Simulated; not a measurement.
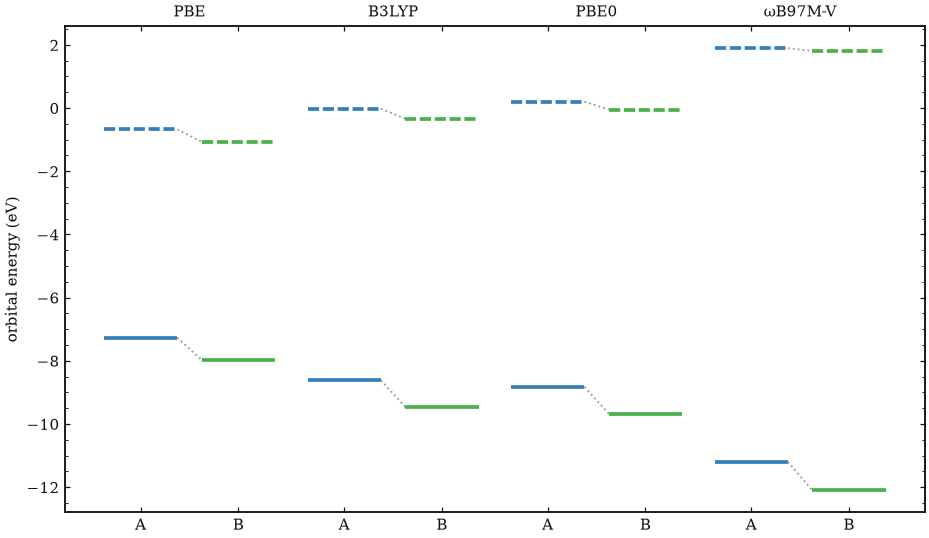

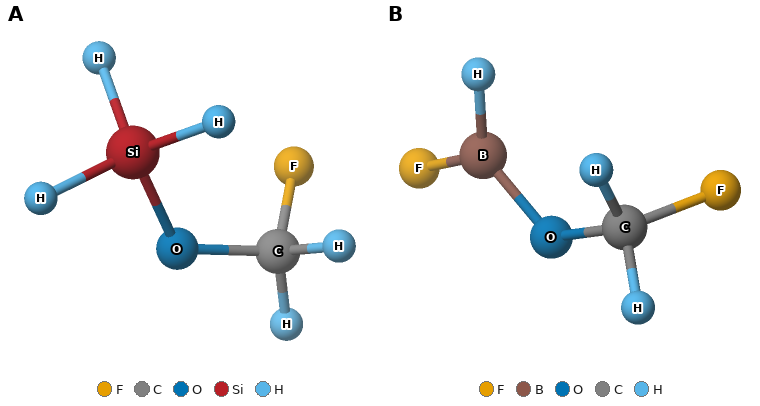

One change: A, CH₅FOSi (SMILES FCO[SiH3]), becomes B, CH₃BF₂O (SMILES FBOCF). SiH₃ on O is replaced by BHF (bound through B). HOMO (solid) and LUMO (dashed) computed in def2-TZVPP at PBE0-D4/def2-TZVP geometries, both minima by their frequencies, gas phase. Empty levels above zero depend strongly on the basis.

Q: What does the change do to HOMO and LUMO?

A: PBE: the HOMO falls by 0.71 eV, the LUMO falls by 0.39 eV, and the separation goes from 6.59 to 6.91 eV. B3LYP: the HOMO falls by 0.84 eV, the LUMO falls by 0.32 eV, and the separation goes from 8.60 to 9.12 eV. PBE0: the HOMO falls by 0.85 eV, the LUMO falls by 0.25 eV, and the separation goes from 9.03 to 9.63 eV. ωB97M-V: the HOMO falls by 0.91 eV, the LUMO falls by 0.08 eV, and the separation goes from 13.09 to 13.91 eV.

Q: Do the functionals agree on the effect?

A: They agree on the direction for both levels; the HOMO shift lies between −0.91 and −0.71 eV and the LUMO shift between −0.39 and −0.08 eV, while the separations themselves differ by up to 7.0 eV between functionals.

Caveats: one conformer of each flexible molecule.
